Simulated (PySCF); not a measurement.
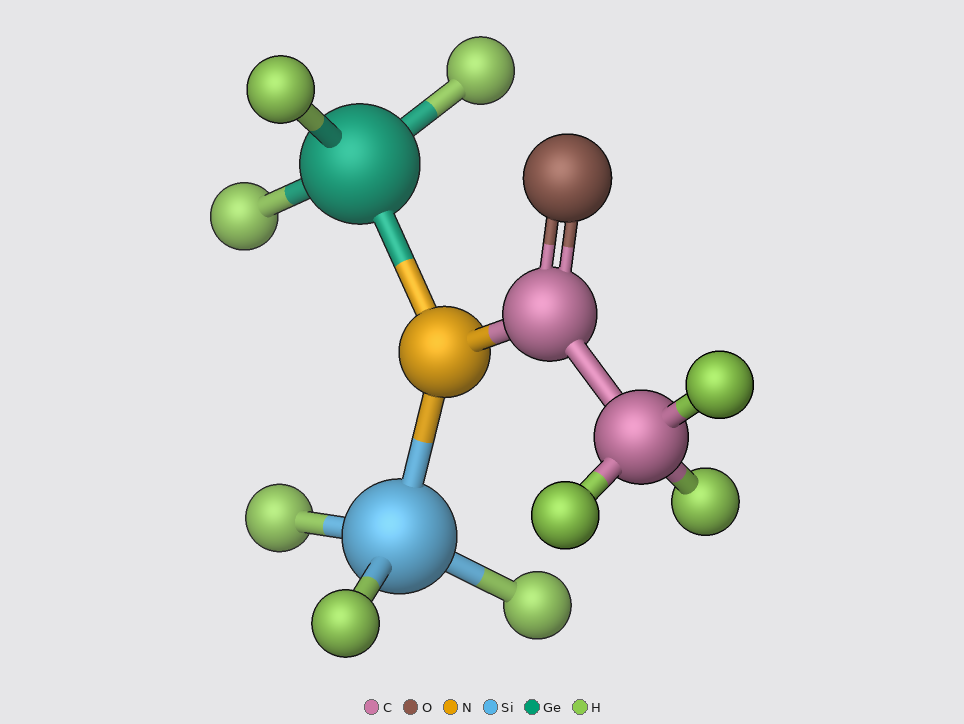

A ball-and-stick model of a molecule.

The computed structure is the end point of a GFN2-xTB optimisation. No frequency run is at hand to confirm it as a minimum.

Question: Count the atoms of each element.

Answer: C₂H₉GeNOSi, 15 atoms: 2 carbon, 9 hydrogen, 1 germanium, 1 nitrogen, 1 oxygen and 1 silicon.

Question: What is the point group of this geometry?

Answer: Cs.

Question: Give a SMILES string for it.

Answer: CC(=O)[N]([SiH3])[GeH3]

Question: Count the bonded pairs by element.

Answer: 3 C–H, 3 Si–H, 3 Ge–H, 1 C–C, 1 C–O, 1 C–N, 1 N–Si, 1 Ge–N.

Question: Name functional groups in it.

Answer: Among them: amide, Si–H bond, Si–N bond.

More results for the same structure follow; atom numbers are the same in all pictures, views and colours differ.

Geometry

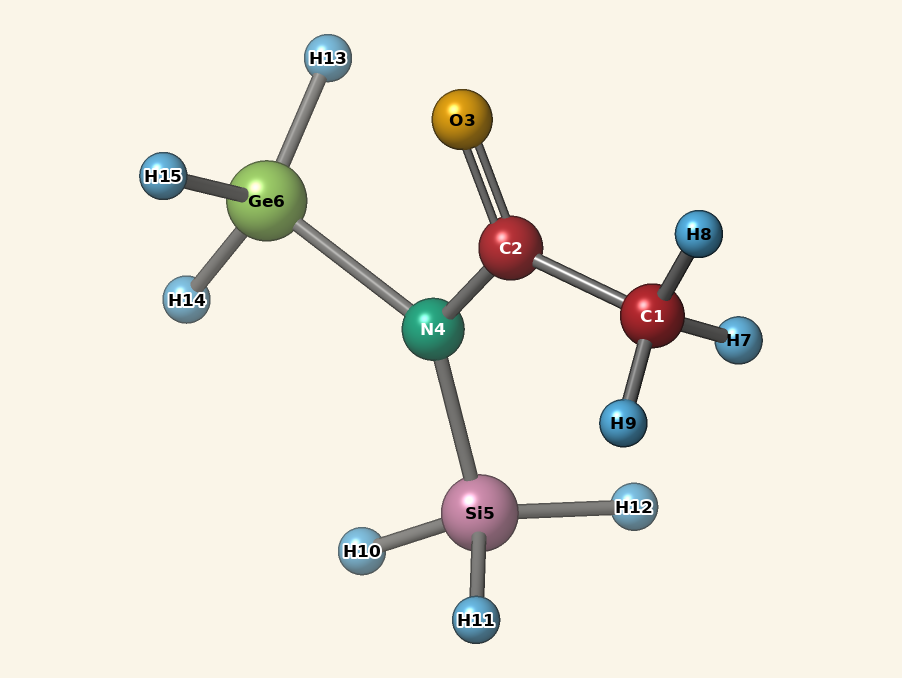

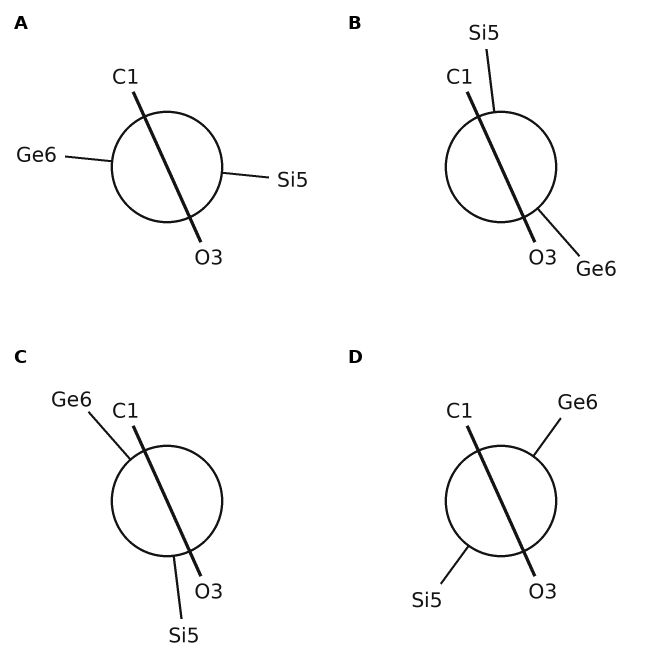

Depth is shown by fading: the farther an atom, the more it takes the colour of the background. Bonds that would overlap in a projection are set slightly apart. No frequency run is at hand to confirm it as a minimum.

Question: Which Newman projection shows the view along C2–N4, with C2 in front?

Answer: B. The torsion angle O3–C2–N4–Ge6 is 0°, synperiplanar (eclipsed).

Quadrupole coupling

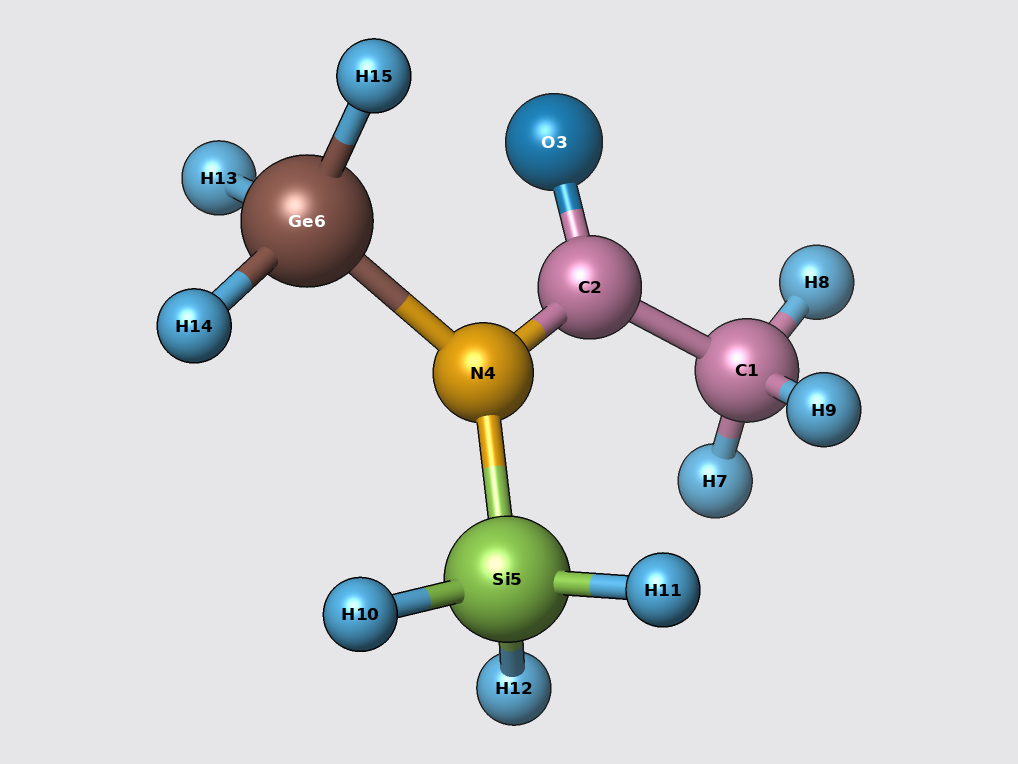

No frequency run is at hand to confirm it as a minimum. Electric field gradients from the ground-state density, PBE0/pcSseg-1 (PySCF 2.14.0), non-relativistic apart from any core potentials.

Give the largest field-gradient component, the quadrupole coupling constant and the asymmetry for 17O at O3 (Q = −25.6 mb), 14N at N4 (Q = 20.44 mb), 73Ge at Ge6 (Q = −196 mb), 2H at H7 (Q = 2.86 mb), 2H at H8 (Q = 2.86 mb).

```tsv
atom	V_zz (a.u.)	e²qQ/h (MHz)	η
O3	−1.515	9.11	0.05
N4	−0.515	−2.47	0.44
Ge6	1.768	−81.4	0.28
H7	0.312	0.210	0.03
H8	0.312	0.209	0.01
```

Dipole moment

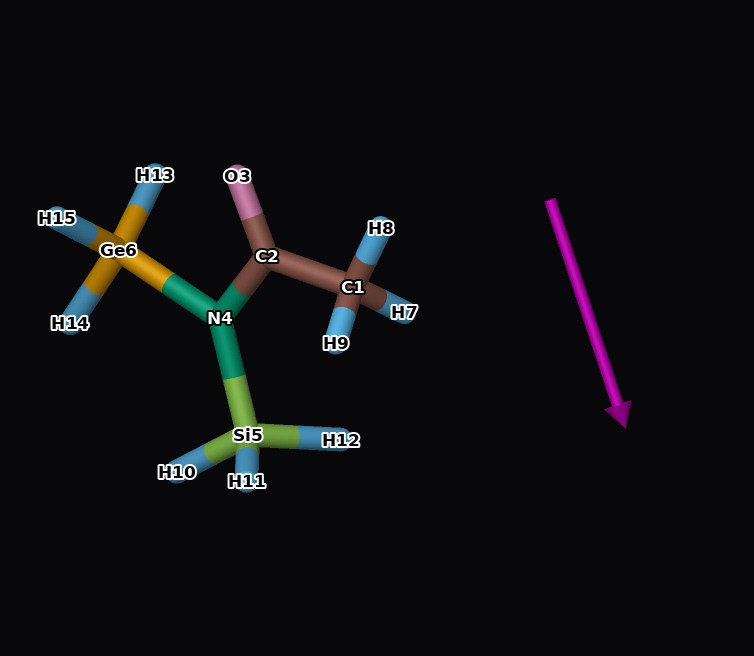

The arrow beside the molecule shows the direction of the dipole moment, from the negative to the positive end (its length means nothing). No frequency run is at hand to confirm it as a minimum. Method: PBE0/pcSseg-1, gas phase (PySCF 2.14.0).

Question: Estimate the dipole moment.

Answer: 2.69 D; it points from the side of H13, H15 to the side of H11, H12 (the outermost atoms at the two ends).

NMR shielding

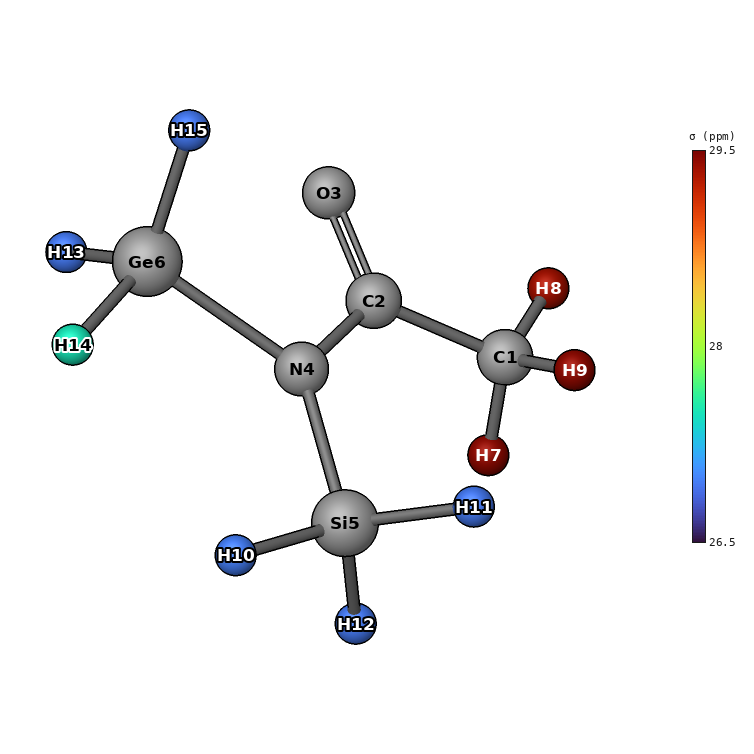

Atoms are coloured by their isotropic NMR shieldings (H only, the others grey). No frequency run is at hand to confirm it as a minimum. Properties computed with GIAO PBE0/pcSseg-1 NMR shielding, non-relativistic, gas phase (PySCF 2.14.0).

Give the isotropic NMR shieldings of the H atoms atom by atom.

| atom | σ (ppm) |
| --- | --- |
| H7 | 29.42 |
| H8 | 29.36 |
| H9 | 29.42 |
| H10 | 26.97 |
| H11 | 26.95 |
| H12 | 26.96 |
| H13 | 26.95 |
| H14 | 27.50 |
| H15 | 26.95 |

Excitation

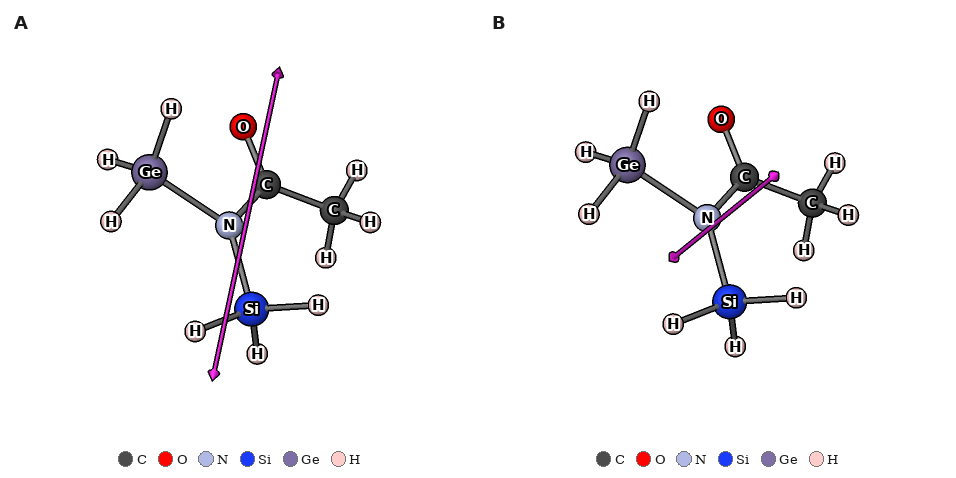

The double arrows show the directions of two transition dipoles from the ground state (lengths mean nothing). No frequency run is at hand to confirm it as a minimum. Method: TDDFT PBE0/def2-SVPD, vertical, gas phase, core orbitals frozen in the response (PySCF 2.14.0).

Question: One belongs to singlet state 4 and one to singlet state 5. Which is which?

Answer: A: state 4, 6.77 eV (183 nm), oscillator strength 0.076, of mixed character, with the largest part HOMO−1 → LUMO+1 (weight 0.43).
B: state 5, 7.00 eV (177 nm), oscillator strength 0.028, mainly HOMO−1 → LUMO+2 (weight 0.93).

The geometry is semi-empirical. Around Ge, Si such bond lengths and angles can be off by a tenth of an ångström or more and by several degrees, and values that hang on the shape move with them.

Wall times with 15 atoms in the input: PBE0/pcSseg-1 NMR shielding, 26 s; TDDFT PBE0/def2-SVPD, 32 s. They ran on one thread of Intel Xeon Platinum 8488C. This isn't a like-for-like benchmark. The hosts were shared with other jobs, which can slow a run.
